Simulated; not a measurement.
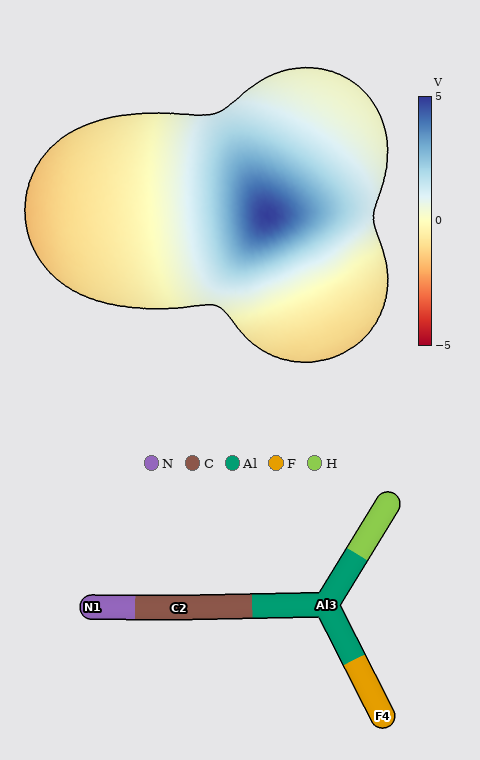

*CHAlFN. The molecular electrostatic potential painted on the density surface at 0.001 e/bohr³, seen across its widest extent; red is negative and blue positive. The bare structure is drawn below in the same view.*

Level of theory: UHF/def2-SVP.

```xyz
5

N     2.0023   -1.0046    0.8548
C     1.0520   -0.5326    0.4418
Al   -0.5797    0.2884   -0.2180
F    -0.8710    0.1077   -1.8245
H    -1.5538    1.0675    0.7044
```

Where is the surface potential most negative and most positive?

Answer. The most negative region (about −1.5 V) lies over N1, the most positive (about +4.7 V) over Al3. N1 is a likely acceptor of a hydrogen bond.

The run behind this (5 atoms in its input) took 10 s of wall time on one thread of Arm Neoverse V2. The host was shared, and the program was a development build.
